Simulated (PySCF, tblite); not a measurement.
# 2-propanethiol (C₃H₈S): isotopologues and vibrational averages

Aim: rotational constants, zero-point energies and shieldings of isotopologues of 2-propanethiol (C₃H₈S) (`CC(C)S`).

Computed with tblite 0.8.0 (tight binding) and PySCF 2.14.0 (DFT, with response routines of our own); each step states its level. Atoms count from 0 throughout.

## 1. The starting structure

12 atoms, charge 0, multiplicity 1; geometry from: force field or distance geometry start.

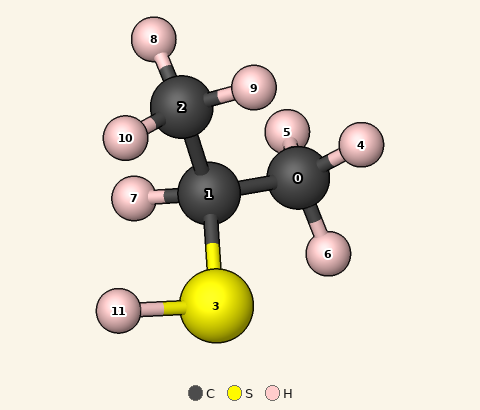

The starting geometry (carbon dark grey, sulfur yellow, hydrogen pink), atoms numbered.

## 2. GFN2-xTB relaxation, lowest of a short conformer search

What the job is given:

```
{"job": {"xc": "GFN2-xTB", "basis": "xTB", "kind": "relax"}, "charge": 0, "multiplicity": 1}
C     -1.434600    -0.135600     0.009200
C     -0.019400    -0.342900     0.159900
C      0.849600     0.913100     0.181400
S      0.724600    -1.361000    -1.155600
H     -1.646800     0.627100    -0.753700
H     -2.008900     0.107200     0.944800
H     -1.893400    -1.063200    -0.404800
H      0.244300    -0.818100     1.203400
H      0.696600     1.487900     1.107000
H      0.552500     1.533900    -0.718100
H      1.862100     0.572200     0.071600
H      2.078100    -1.523400    -0.749100
```

Launch:

```bash
$ OMP_NUM_THREADS=1 python ens_run.py task.json out
```

This one command runs the whole study; its stages follow in the order run.

The log of the run:

```text
step      E/eV     max force
  0    -373.38216    4.686
  1    -373.73454    1.095
  2    -373.78582    0.719
  3    -373.84140    0.776
  4    -373.87239    0.836
  5    -373.92072    0.409
  6    -373.93065    0.239
  7    -373.93568    0.191
  8    -373.93965    0.202
  9    -373.94367    0.187
 10    -373.94628    0.139
 11    -373.94812    0.148
 12    -373.95029    0.198
 13    -373.95369    0.281
 14    -373.95808    0.256
 15    -373.96208    0.169
 16    -373.96487    0.145
 17    -373.96751    0.198
 18    -373.97062    0.236
 19    -373.97392    0.184
 20    -373.97722    0.180
 21    -373.98034    0.162
 22    -373.98305    0.190
 23    -373.98495    0.122
 24    -373.98606    0.105
 25    -373.98699    0.116
 26    -373.98832    0.183
 27    -373.99013    0.223
 28    -373.99210    0.171
 29    -373.99370    0.118
 30    -373.99479    0.086
 31    -373.99552    0.101
 32    -373.99608    0.077
 33    -373.99651    0.064
 34    -373.99684    0.054
 35    -373.99716    0.074
 36    -373.99749    0.076
 37    -373.99776    0.040
 38    -373.99791    0.028
 39    -373.99799    0.030
 40    -373.99811    0.029
 41    -373.99820    0.023
 42    -373.99828    0.024
 43    -373.99835    0.025
 44    -373.99845    0.034
 45    -373.99858    0.036
 46    -373.99872    0.027
 47    -373.99880    0.028
 48    -373.99888    0.025
 49    -373.99897    0.035
 50    -373.99909    0.036
 51    -373.99923    0.026
 52    -373.99934    0.029
 53    -373.99945    0.030
 54    -373.99958    0.035
 55    -373.99973    0.033
 56    -373.99986    0.024
 57    -373.99994    0.019
 58    -373.99998    0.015
 59    -374.00002    0.019
 60    -374.00006    0.017
 61    -374.00008    0.013
 62    -374.00009    0.012
 63    -374.00010    0.013
 64    -374.00012    0.013
 65    -374.00014    0.012
 66    -374.00016    0.009
 67    -374.00017    0.007
 68    -374.00018    0.007
 69    -374.00018    0.006
 70    -374.00018    0.004
```

The energy fell by 0.618 eV, and the atoms moved 0.23 Å (root mean square).

## 3. Tight optimisation and Hessian

What the job is given:

```
{"job": {"xc": "B3LYP", "basis": "pcSseg-1", "grid": 2, "temperatures": [200, 500], "kind": "geom"}, "charge": 0, "multiplicity": 1}
C     -1.424108    -0.158971    -0.006731
C      0.069147    -0.381334     0.162411
C      0.837686     0.926910     0.232323
S      0.650253    -1.386916    -1.275424
H     -1.618856     0.406601    -0.915603
H     -1.816802     0.396332     0.842615
H     -1.946846    -1.110336    -0.074347
H      0.260101    -0.987041     1.052550
H      0.481176     1.520280     1.072698
H      0.692456     1.497147    -0.682789
H      1.903395     0.748912     0.363922
H      1.917193    -1.474327    -0.875733
```

The log of the run:

```text
step   0  E = -14077.0076000 eV  max force = 0.59176
step   1  E = -14077.0359659 eV  max force = 0.16323
step   2  E = -14077.0368689 eV  max force = 0.00825
step   3  E = -14077.0368963 eV  max force = 0.01196
step   4  E = -14077.0369053 eV  max force = 0.00094
step   5  E = -14077.0369053 eV  max force = 0.00094
step   6  E = -14077.0369056 eV  max force = 0.00062
harmonic wavenumbers (cm-1): 200.8 248.5 263.1 305.4 338.2 417.4 620.0 857.2 900.1 942.0 962.6 1077.7 1146.6 1180.8 1277.1 1357.3 1398.1 1413.8 1476.6 1478.7 1489.4 1499.0 2658.4 3009.8 3019.9 3042.5 3077.9 3088.0 3098.5 3101.7
```

Wall time 8.5 min (1 thread of Arm Neoverse V2, shared host); peak memory 0.62 GiB.

## 4. Displacements along the modes, parent

What the job is given:

```
{"job": {"xc": "B3LYP", "basis": "pcSseg-1", "grid": 2, "temperatures": [200, 500], "kind": "vib", "mass_numbers": [12, 12, 12, 32, 1, 1, 1, 1, 1, 1, 1, 1]}, "charge": 0, "multiplicity": 1}
C     -1.428385    -0.167365    -0.015004
C      0.077095    -0.377709     0.145904
C      0.842243     0.939955     0.241319
S      0.649843    -1.417070    -1.287707
H     -1.653564     0.390856    -0.931763
H     -1.817493     0.407775     0.833610
H     -1.966530    -1.120215    -0.053516
H      0.254785    -0.969866     1.050251
H      0.486494     1.522732     1.101772
H      0.701051     1.540702    -0.664098
H      1.917242     0.775255     0.373453
H      1.942013    -1.527792    -0.898328
```

The log of the run:

```text
mode    cm-1    km/mol   phi_rrr   E(+)/cm-1  E(-)/cm-1
  1    200.85    14.47       9.3      61.38      59.73
  2    248.46     6.31      18.7      53.64      53.07
  3    263.05     0.22      -4.7      57.14      58.76
  4    305.44     1.69     -11.7      54.64      55.73
  5    338.19     0.61       6.3      61.54      60.92
  6    417.38     1.53      36.4      76.57      74.33
  7    619.98     4.10     134.7     116.91     106.88
  8    857.24     2.35      61.0     157.18     153.01
  9    900.09     3.38      61.9     164.43     159.94
 10    942.01     1.68       5.2     169.87     170.64
 11    962.62     0.26      -3.1     173.69     173.59
 12   1077.66     5.07     -23.6     193.43     195.07
 13   1146.63     1.70      -1.3     206.59     206.35
 14   1180.80    12.71     -48.3     210.87     214.38
 15   1277.14    35.08     -40.9     229.39     231.91
 16   1357.28     0.65      -0.0     244.24     245.28
 17   1398.14     9.37     -23.6     251.02     252.74
 18   1413.77     4.90      81.1     257.61     251.77
 19   1476.60     4.88     -27.5     264.96     266.73
 20   1478.73     0.27       3.6     266.17     266.25
 21   1489.37    11.71      35.3     269.41     266.86
 22   1499.03    12.43     -38.2     268.48     271.24
 23   2658.45    10.58   -1596.2     425.55     540.35
 24   3009.82    25.41   -1063.3     505.51     581.99
 25   3019.91    19.89    1006.0     581.27     509.00
 26   3042.50     7.96    1776.7     616.44     488.84
 27   3077.94    16.13      18.1     556.75     555.24
 28   3087.97    23.01     178.7     564.73     551.62
 29   3098.52    17.02     432.4     575.12     543.55
 30   3101.69    24.75     470.5     576.94     543.14
```

Wall time 9.6 min (1 thread of Arm Neoverse V2, shared host); peak memory 0.64 GiB.

## 5. Displacements along the modes, 2H at atom 10

Changed since step 4:

```diff
@@ -1,2 +1,2 @@
-{"job": {"xc": "B3LYP", "basis": "pcSseg-1", "grid": 2, "temperatures": [200, 500], "kind": "vib", "mass_numbers": [12, 12, 12, 32, 1, 1, 1, 1, 1, 1, 1, 1]}, "charge": 0, "multiplicity": 1}
+{"job": {"xc": "B3LYP", "basis": "pcSseg-1", "grid": 2, "temperatures": [200, 500], "kind": "vib", "mass_numbers": [12, 12, 12, 32, 1, 1, 1, 1, 1, 1, 2, 1]}, "charge": 0, "multiplicity": 1}
 C     -1.428385    -0.167365    -0.015004
```

The log of the run:

```text
mode    cm-1    km/mol   phi_rrr   E(+)/cm-1  E(-)/cm-1
  1    196.80    12.14       6.0      54.75      53.70
  2    234.15     6.20     -14.5      50.40      52.38
  3    251.62     2.75       3.6      57.90      59.30
  4    298.05     1.42      -8.5      53.71      53.91
  5    327.63     0.94       4.9      59.51      58.99
  6    412.19     1.54     -32.5      73.51      75.51
  7    617.97     4.01     132.6     116.46     106.59
  8    782.74     0.74      64.8     143.77     138.72
  9    861.58     3.36     -55.2     154.47     158.07
 10    917.32     1.21     -76.4     163.22     167.96
 11    948.26     1.45      17.4     171.91     170.16
 12   1054.50     7.43      -3.4     189.75     190.21
 13   1131.32     1.37    -112.8     199.49     208.03
 14   1155.02     9.55      78.6     210.82     205.28
 15   1254.54    32.55     -28.1     225.57     227.18
 16   1299.44     4.42     -24.8     233.60     235.18
 17   1317.48     7.21      17.4     238.04     236.72
 18   1368.62     4.62       6.3     247.36     246.01
 19   1407.63     5.49     116.6     257.99     249.50
 20   1454.20     7.34     -89.3     258.89     265.03
 21   1485.52     9.95      33.8     268.75     266.14
 22   1492.33     6.79     -64.7     266.28     271.13
 23   2253.09     8.94   -1224.8     364.66     452.48
 24   2658.45    10.69   -1596.2     425.55     540.35
 25   3019.06    14.84    -992.6     509.36     580.66
 26   3029.03    33.51   -1415.9     497.69     599.48
 27   3042.62     7.98    1756.3     615.69     489.57
 28   3085.35     0.84     394.1     571.45     542.65
 29   3091.51    38.46     239.3     566.71     549.31
 30   3100.77    18.29    1067.8     599.92     523.03
```

Run time: 9.1 min. Hardware: 1 thread of Arm Neoverse V2, shared host; peak memory 0.64 GiB.

## 6. Vibrational averages by isotopologue

What the job is given:

```
{"job": {"xc": "B3LYP", "basis": "pcSseg-1", "grid": 2, "temperatures": [200, 500], "kind": "iso"}, "charge": 0, "multiplicity": 1}
C     -1.428385    -0.167365    -0.015004
C      0.077095    -0.377709     0.145904
C      0.842243     0.939955     0.241319
S      0.649843    -1.417070    -1.287707
H     -1.653564     0.390856    -0.931763
H     -1.817493     0.407775     0.833610
H     -1.966530    -1.120215    -0.053516
H      0.254785    -0.969866     1.050251
H      0.486494     1.522732     1.101772
H      0.701051     1.540702    -0.664098
H      1.917242     0.775255     0.373453
H      1.942013    -1.527792    -0.898328
```

The log of the run:

```text
parent
  Be/MHz 7837.688 4408.731 3104.984
  B0/MHz 7755.617 4367.933 3073.151
  ZPE/cm-1 22473.6
  <sigma>(0 K)/ppm 150.233 133.359 143.166 451.509 29.805 29.667 29.431 27.608 29.480 29.518 29.601 29.152
2H at atom 10
  Be/MHz 7307.175 4381.844 3007.325
  B0/MHz 7234.034 4340.757 2976.925
  ZPE/cm-1 21774.4
  <sigma>(0 K)/ppm 150.260 133.434 143.535 452.120 29.805 29.665 29.431 27.614 29.498 29.540 29.727 29.160
```

Rotational constants (MHz) at equilibrium and in the ground state:

| isotopologue | Be | B0 | zero-point change (cm⁻¹) |
| --- | --- | --- | --- |
| parent | 7837.7, 4408.7, 3105.0 | 7755.6, 4367.9, 3073.2 | 0.0 |
| 2H at atom 10 | 7307.2, 4381.8, 3007.3 | 7234.0, 4340.8, 2976.9 | -699.2 |

Shieldings of the first species (ppm): at equilibrium, the vibrational parts at 0 K, and the averages:

| atom | equilibrium | anharmonic | harmonic | 0 K | 200 K | 500 K |
| --- | --- | --- | --- | --- | --- | --- |
| C0 | 155.70 | -0.01 | -5.46 | 150.23 | 149.99 | 149.03 |
| C1 | 138.78 | -2.13 | -3.29 | 133.36 | 133.45 | 133.41 |
| C2 | 148.43 | 0.27 | -5.53 | 143.17 | 143.16 | 142.98 |
| S3 | 487.10 | 8.90 | -44.49 | 451.51 | 450.61 | 445.06 |
| H4 | 30.51 | -0.01 | -0.69 | 29.80 | 29.79 | 29.71 |
| H5 | 30.36 | 0.03 | -0.72 | 29.67 | 29.66 | 29.63 |
| H6 | 30.14 | 0.01 | -0.71 | 29.43 | 29.42 | 29.38 |
| H7 | 28.38 | -0.22 | -0.56 | 27.61 | 27.61 | 27.56 |
| H8 | 30.19 | 0.01 | -0.72 | 29.48 | 29.48 | 29.44 |
| H9 | 30.23 | -0.01 | -0.70 | 29.52 | 29.51 | 29.44 |
| H10 | 30.32 | -0.01 | -0.71 | 29.60 | 29.58 | 29.51 |
| H11 | 29.65 | 0.25 | -0.75 | 29.15 | 29.12 | 28.97 |

Isotope effects on the shieldings at 0 K (ppb; positive means more shielded):

| atom | 2H at atom 10 |
| --- | --- |
| C0 | 28 |
| C1 | 74 |
| C2 | 369 |
| S3 | 611 |
| H4 | 0 |
| H5 | -2 |
| H6 | 0 |
| H7 | 6 |
| H8 | 19 |
| H9 | 22 |
| H10 | 125 |
| H11 | 8 |

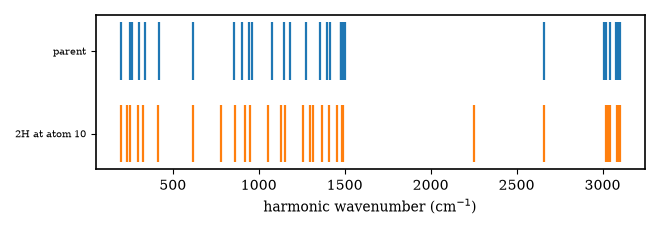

Harmonic wavenumbers of each isotopologue.

## 7. Summary of results

| quantity | value |
| --- | --- |
| point group | C1 |
| B0 of the first species | 7755.6, 4367.9, 3073.2 MHz |
| zero-point energy | 22474 cm⁻¹ |
| zero-point change of σ(S3) | -35.59 ppm |

In words: Zero-point motion changes the shielding of S3 most, by -35.59 ppm. The largest secondary isotope effect is 611 ppb on S3, 3 bonds from the change (2H at atom 10). The job flags a low mode; perturbation theory is less sure for low modes. Internal rotors are held in one well.
